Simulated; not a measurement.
**W(100) with 4 layers of random W-V, 2x2: scattering by chemical disorder**

How strongly does chemical disorder scatter in W(100) with 4 layers of random W-V, 2x2?

Method: plane-wave DFT, PBE, PAW files; ballistic transport by layer matching (Landauer), zero bias; PAW set soft_1.

**1. Set-up**

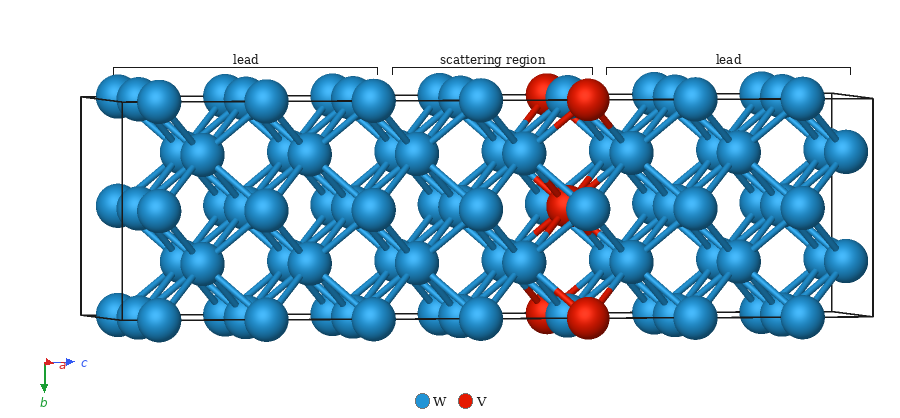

The cell as given, from the side, with the c axis across the page (tungsten blue, vanadium red). Some periodic images of atoms are drawn too.

The cell holds 56 atoms: 54 W and 2 V. Cell: a = 6.330 Å, b = 6.330 Å, c = 22.154 Å, α = 90.0°, β = 90.0°, γ = 90.0°. It derives from W. Regions: lead, 40 atoms (40 W); scattering region, 16 atoms (14 W and 2 V). The structure is stacked along c, and the current runs across the ab planes.

**2. With 4 alloy layers**

In 4 layers a share of 0.125 of the sites is given to V at random. The layers about the cell's end stay perfect and serve as the lead. Energies from -0.05 to 0.05 eV in steps of 0.05 eV are too few for the program's thermal sum, so it prints no conductance; for a metal the transmission near the Fermi level serves, at a fraction of the cost.

Input file input.yaml:

```yaml
crystal:
  lattice:
    - [6.3296, 0.0, 0.0]
    - [0.0, 6.3296, 0.0]
    - [0.0, 0.0, 22.1536]
  atoms:
    - { symbol: W, position: [0.0, 0.0, 0.0357142857] }
    - { symbol: W, position: [0.0, 0.5, 0.0357142857] }
    - { symbol: W, position: [0.5, 0.0, 0.0357142857] }
    - { symbol: W, position: [0.5, 0.5, 0.0357142857] }
    - { symbol: W, position: [0.25, 0.25, 0.1071428571] }
    - { symbol: W, position: [0.25, 0.75, 0.1071428571] }
    - { symbol: W, position: [0.75, 0.25, 0.1071428571] }
    - { symbol: W, position: [0.75, 0.75, 0.1071428571] }
    - { symbol: W, position: [0.0, 0.0, 0.1785714286] }
    - { symbol: W, position: [0.0, 0.5, 0.1785714286] }
    - { symbol: W, position: [0.5, 0.0, 0.1785714286] }
    - { symbol: W, position: [0.5, 0.5, 0.1785714286] }
    - { symbol: W, position: [0.25, 0.25, 0.25] }
    - { symbol: W, position: [0.25, 0.75, 0.25] }
    - { symbol: W, position: [0.75, 0.25, 0.25] }
    - { symbol: W, position: [0.75, 0.75, 0.25] }
    - { symbol: W, position: [0.0, 0.0, 0.3214285714] }
    - { symbol: W, position: [0.0, 0.5, 0.3214285714] }
    - { symbol: W, position: [0.5, 0.0, 0.3214285714] }
    - { symbol: W, position: [0.5, 0.5, 0.3214285714] }
    - { symbol: W, position: [0.25, 0.25, 0.3928571429] }
    - { symbol: W, position: [0.25, 0.75, 0.3928571429] }
    - { symbol: W, position: [0.75, 0.25, 0.3928571429] }
    - { symbol: W, position: [0.75, 0.75, 0.3928571429] }
    - { symbol: W, position: [0.0, 0.0, 0.4642857143] }
    - { symbol: W, position: [0.0, 0.5, 0.4642857143] }
    - { symbol: W, position: [0.5, 0.0, 0.4642857143] }
    - { symbol: W, position: [0.5, 0.5, 0.4642857143] }
    - { symbol: W, position: [0.25, 0.25, 0.5357142857] }
    - { symbol: W, position: [0.25, 0.75, 0.5357142857] }
    - { symbol: W, position: [0.75, 0.25, 0.5357142857] }
    - { symbol: W, position: [0.75, 0.75, 0.5357142857] }
    - { symbol: V, position: [0.0, 0.0, 0.6071428571] }
    - { symbol: W, position: [0.0, 0.5, 0.6071428571] }
    - { symbol: W, position: [0.5, 0.0, 0.6071428571] }
    - { symbol: V, position: [0.5, 0.5, 0.6071428571] }
    - { symbol: W, position: [0.25, 0.25, 0.6785714286] }
    - { symbol: W, position: [0.25, 0.75, 0.6785714286] }
    - { symbol: W, position: [0.75, 0.25, 0.6785714286] }
    - { symbol: W, position: [0.75, 0.75, 0.6785714286] }
    - { symbol: W, position: [0.0, 0.0, 0.75] }
    - { symbol: W, position: [0.0, 0.5, 0.75] }
    - { symbol: W, position: [0.5, 0.0, 0.75] }
    - { symbol: W, position: [0.5, 0.5, 0.75] }
    - { symbol: W, position: [0.25, 0.25, 0.8214285714] }
    - { symbol: W, position: [0.25, 0.75, 0.8214285714] }
    - { symbol: W, position: [0.75, 0.25, 0.8214285714] }
    - { symbol: W, position: [0.75, 0.75, 0.8214285714] }
    - { symbol: W, position: [0.0, 0.0, 0.8928571429] }
    - { symbol: W, position: [0.0, 0.5, 0.8928571429] }
    - { symbol: W, position: [0.5, 0.0, 0.8928571429] }
    - { symbol: W, position: [0.5, 0.5, 0.8928571429] }
    - { symbol: W, position: [0.25, 0.25, 0.9642857143] }
    - { symbol: W, position: [0.25, 0.75, 0.9642857143] }
    - { symbol: W, position: [0.75, 0.25, 0.9642857143] }
    - { symbol: W, position: [0.75, 0.75, 0.9642857143] }
kpoints:
  mp_grid: { grid: [4, 4, 1] }
hamiltonian:
  xc: pbe
  pseudopotentials: { kind: paw, paw: { folder: soft_1 } }
scf:
  occupations: { method: fermi_dirac, width: 0.1 }
output:
  transmission: { leads: [[0, 4]], kmesh: [8, 8], e_range: [-0.05, 0.05], de: 0.05 }
  write_potential: true
  write_density: true
  volumetric_format: npy
```

Launch:

```bash
dft run input.yaml --threads 4 --pin off --max-ram 15360MiB --backend cpu --events-out ev --progress --plain --runs-dir out
```

Numbers of over 12 decimals in the logs are rounded to 6 here.

Log:

```text
Engine: dft, aarch64-unknown-linux-gnu
Pseudopotentials: kind: paw
Pseudopotential: W, paw, valence charge 14, recommended cutoff 420 eV (normal), soft_1/W.paw
Pseudopotential: V, paw, valence charge 13, recommended cutoff 420 eV (normal), soft_1/V.paw
Functional definition: PBE
  parameter kappa = 0.804
  parameter beta = 0.066725
  exchange = pbe_x(kappa = kappa, mu = beta*pi^2/3)
  correlation = pbe_c(beta = beta)
Crystal: 56 atoms, lattice volume = 887.558 Å³
Basis set: ecut = 420 eV, 17351 PW (Γ)
Bands: 470, of which v1, the nominal top of the filled ones, is band 391 counted from 1 (390 counted from 0)
Symmetry: 32 space group operations
Space group: P4/mmm (ITA 123), of the structure as read, at distance tolerance 9.6e-5 Å
k-points: 6 of 16
Non-local potential: W, projectors of the file, l = 0: 3, l = 1: 2, l = 2: 2, l = 3: 1
Non-local potential: V, projectors of the file, l = 0: 3, l = 1: 2, l = 2: 3, l = 3: 1
PAW form: soft (Blöchl's): semilocal exchange-correlation on the pseudo side does not see the compensation charge
PAW one-centre angular grid: W, 590 points (default); XC on 64 Gauss nodes
PAW one-centre angular grid: V, 590 points (default); XC on 64 Gauss nodes
Initial density: superposition of atomic densities (chi_scale 0.1, normalization cell, long waves of neutral atoms (reshape's long-wave potential 2.66 eV rms, cloud 3.15 Å wide))
Initial wavefunctions: pseudopotential atomic-orbital guess
Functional: x = pbe(κ = 0.804, μ = 0.219515), c = pbe(β = 0.066725)
SCF iter   1: F=—  HF=-566702.003237 eV  |F-HF|=—  |Δ(HF+E_count)|=         —  Δρ=1.70e-1  dr2=9.65e2  ethr=3.10e-3  ⟨swp⟩=4.8  Hψ=10316  notcnv=0  defer=6
preconditioner: auto → Kerker (q_TF=auto, 2.671 Å⁻¹)  [metal: Δε(μ)=0.012 eV  Ē_g=5.268 eV  σ=0.100 eV  W_gap=0.03  n_scr=294 (ndim 8)  ℏωp=22.8 eV  f_vac=0.000  D(μ)=28.31/eV (n_scr^D=220)]
SCF iter   2: F=—  HF=-566673.177086 eV  |F-HF|=—  |Δ(HF+E_count)|=    2.88e1  Δρ=4.45e-2  dr2=8.29e1  ethr=3.10e-3  ⟨swp⟩=3.0  Hψ=5970  notcnv=0  defer=66
SCF iter   3: F=—  HF=-566667.194484 eV  |F-HF|=—  |Δ(HF+E_count)|=    5.98e0  Δρ=2.13e-2  dr2=2.81e1  ethr=3.10e-3  ⟨swp⟩=2.7  Hψ=4992  notcnv=0  defer=1
SCF iter   4: F=—  HF=-566665.742883 eV  |F-HF|=—  |Δ(HF+E_count)|=    1.45e0  Δρ=5.21e-3  dr2=2.65e0  ethr=3.10e-3  ⟨swp⟩=2.8  Hψ=4583  notcnv=0  defer=1
SCF iter   5: F=—  HF=-566665.648651 eV  |F-HF|=—  |Δ(HF+E_count)|=   9.42e-2  Δρ=1.40e-3  dr2=2.85e-1  ethr=3.39e-4  ⟨swp⟩=2.2  Hψ=3495  notcnv=0  defer=1
SCF iter   6: F=—  HF=-566665.643107 eV  |F-HF|=—  |Δ(HF+E_count)|=   5.54e-3  Δρ=5.80e-4  dr2=2.89e-2  ethr=3.64e-5  ⟨swp⟩=1.0  Hψ=2819  notcnv=0  defer=1
SCF iter   7: F=—  HF=-566665.642566 eV  |F-HF|=—  |Δ(HF+E_count)|=   5.41e-4  Δρ=1.84e-4  dr2=2.08e-3  ethr=3.70e-6  ⟨swp⟩=1.0  Hψ=2819  notcnv=0  defer=1
SCF iter   8: F=—  HF=-566665.642522 eV  |F-HF|=—  |Δ(HF+E_count)|=   4.41e-5  Δρ=2.48e-5  dr2=8.69e-5  ethr=2.66e-7  ⟨swp⟩=2.0  Hψ=4016  notcnv=0  defer=1
SCF iter   9: F=—  HF=-566665.641837 eV  |F-HF|=—  |Δ(HF+E_count)|=   6.85e-4  Δρ=7.76e-6  dr2=2.67e-6  ethr=1.11e-8  ⟨swp⟩=1.8  Hψ=3119  notcnv=0  defer=1
SCF iter  10: F=—  HF=-566665.641837 eV  |F-HF|=—  |Δ(HF+E_count)|=   1.05e-7  Δρ=1.80e-6  dr2=1.08e-7  ethr=3.41e-10  ⟨swp⟩=2.0  Hψ=2870  notcnv=0  defer=1
SCF iter  11: F=-566665.641837 eV  HF=-566665.641837 eV  |F-HF|=6.29e-9  |Δ(HF+E_count)|=   6.05e-9  Δρ=4.69e-7  dr2=6.75e-9  ethr=1.28e-11  ⟨swp⟩=5.8  Hψ=6124  notcnv=0
SCF 1 converged in 11 iterations: F = -566665.641837 eV  dr2 = 6.75e-9
  greatest PAW one-centre occupation: 1.000 electrons in one spin orbital (limit 2), on the V atom at site 35 (counted from 0), in its partial waves of l = 0
transmission: 42 of 420 steps passed
transmission: 84 of 420 steps passed
[...]
transmission: 420 of 420 steps passed
SCF converged after 11 iterations
Free energy (F): -566665.641837 eV
Harris-Foulkes:  -566665.641837 eV  (|F-HF|=6.29e-9)
Internal energy: -566664.817122 eV  (E = F + TS)
E sigma→0 (E₀):  -566665.229479 eV
Entropy (-TS):   -0.824715 eV (-14.727 meV/atom)
Fermi energy:    22.137645 eV
--- Per-component energies (eV) ---
  E_band       = -4931.336762
  E_kinetic    = 23354.149535
  E_local      = -31429.634950  (includes V_loc(G=0)·N_el)
  E_nonlocal   = -1216.302105
  E_hartree    = 13170.717893
  E_xc         = -14686.451098
  E_vxc        = -12784.074259  (∫ρ·V_xc dr)
  E_paw        = -465453.179245  (= ΣΔE_a)
  E_vpaw       = -9196.920995  (= ΣTr[D̂ρ^β])
  E_aug_tail   = 0.010027  (compensation charges beyond the density's cutoff)
  E_ewald      = -90404.127178
  E_smearing   = -0.824715  (= −TS)
  E_closure    = -0.000000  (closes the sum)
  Σ components = -566665.641837   (vs F -566665.641837, Δ=0.00e0)
--- Band table (eV; the first three rows and the last of 6) ---
  k-point 0: bands = [... 387 lower, 22.0720, 22.1478, 22.1478, 22.1654, 22.1654, 22.3032, 22.3032, 22.3057, ... 75 higher]
  k-point 1: bands = [... 387 lower, 21.8574, 21.9141, 21.9204, 22.1045, 22.1057, 22.1834, 22.1880, 22.3179, ... 75 higher]
  k-point 2: bands = [... 387 lower, 21.6274, 22.1844, 22.1844, 22.2000, 22.2000, 22.4706, 22.4706, 22.5950, ... 75 higher]
  k-point 5: bands = [... 387 lower, 20.6171, 21.4582, 21.4582, 21.5293, 21.5293, 22.2882, 22.2882, 22.2988, ... 75 higher]
--- Transmission ---
  basis      : 349 plane waves across, 28 finite elements along
  points     : 15, standing for a mesh of 8 x 8
  energies   : 3 from -0.050000 to 0.050000 eV about the Fermi level, 0.050000 eV apart; the leads are filled to 0.000000 eV, and channels, transmission and decay are at 0.000000 eV
  crystal 0  : W4, at the sites [0, 4], period 1.5824 Å, over 20.57 Å; its Hamiltonian steps by up to 2.3 meV
    offset         : up to 0.0000 Å between an atom of the period and one for which it stands
    channels       : 5.781250e0 a spin
    conductance    : none, the energies end too early or step too widely for 300 K: set another output.transmission.e_range or a lower de, or, where they end at an eighth of basis.ecutwfc, a higher one
    slowest decay  : 0.0287 /Å at (0.5000, 0.5000)
  junction   : crystal 0 to crystal 0, 2.47 to 23.04 Å
    transmission   : 4.483391e0 a spin
    conductance    : none, the energies end too early or step too widely for 300 K: set another output.transmission.e_range or a lower de, or, where they end at an eighth of basis.ecutwfc, a higher one
```

Wall time 6.8 min (4 threads of Arm Neoverse V1, shared host); peak memory 7.6 GiB; 23 min of CPU time.

In the SCF lines HF is the Harris–Foulkes energy and dr2 the Hartree energy of the density residual, in eV; the loop may stop once dr2 is under the threshold and the program's other checks hold. Hψ counts applications of the Hamiltonian.

This run has no spin polarisation, although V can carry a moment.

This step gave:

```yaml
free_energy: -566665.6418 eV
energy_at_zero_smearing: -566665.2295 eV
fermi_energy: 22.14 eV
cell_area: 40.06 Å²
transmission_per_spin_nearest_the_fermi_level: 4.483
open_channels_per_spin_nearest_the_fermi_level: 5.781
step_of_the_lead_s_potential: 2.3 meV
```

Per spin. Transmission, zone mean against energy, zero at the Fermi level:

```csv
energy (eV),"transmission, zone mean"
-0.0500,4.40
0.0000,4.48
0.0500,4.46
```

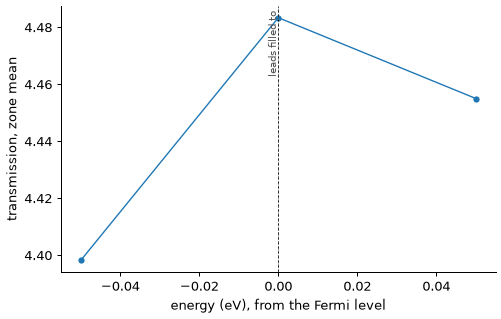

Transmission, zone mean against energy.

Per spin. Table of open channels, zone mean, lead by energy, zero at the Fermi level:

```csv
energy (eV),"open channels, zone mean, lead"
-0.0500,5.28
0.0000,5.78
0.0500,5.53
```

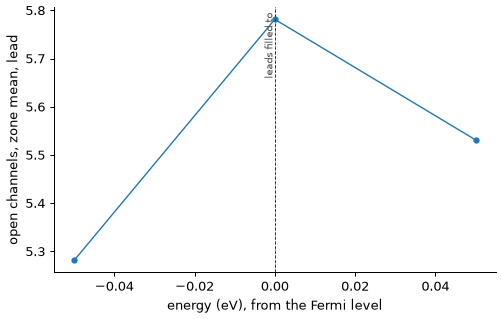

Open channels, zone mean, lead, plotted against energy.

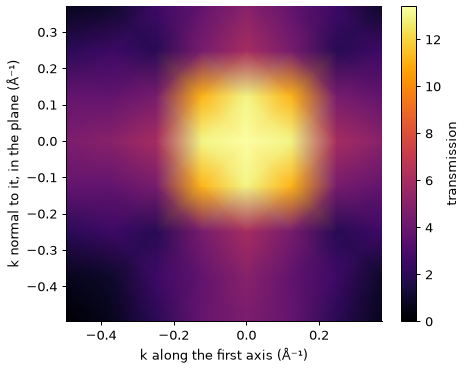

Transmission over k1 and k2. At 0.0000 eV from the Fermi level.

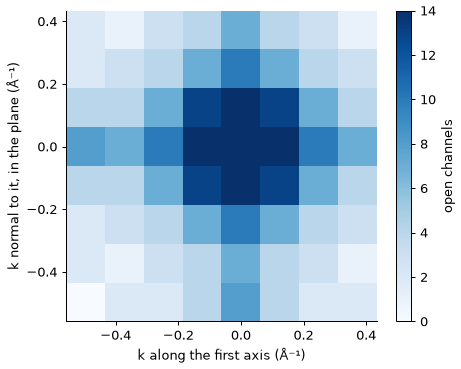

Open channels over k1 and k2. At 0.0000 eV from the Fermi level.

Over the solved energies the transmission per spin lies between 4.40 and 4.48, out of 5.53 channels of the lead on average (up to 5.78).

(Part 1 of 2 ends here.)

[Logs are printed without paths, hosts, clocks, repeated set-up lines and the standing remarks that a program may print on its own settings, such as how far it seeks lower states.]

[Hosts, paths, dates, database ids (printed as entryN), source tags and the programs' standing remarks are cut or masked in the printed files.]
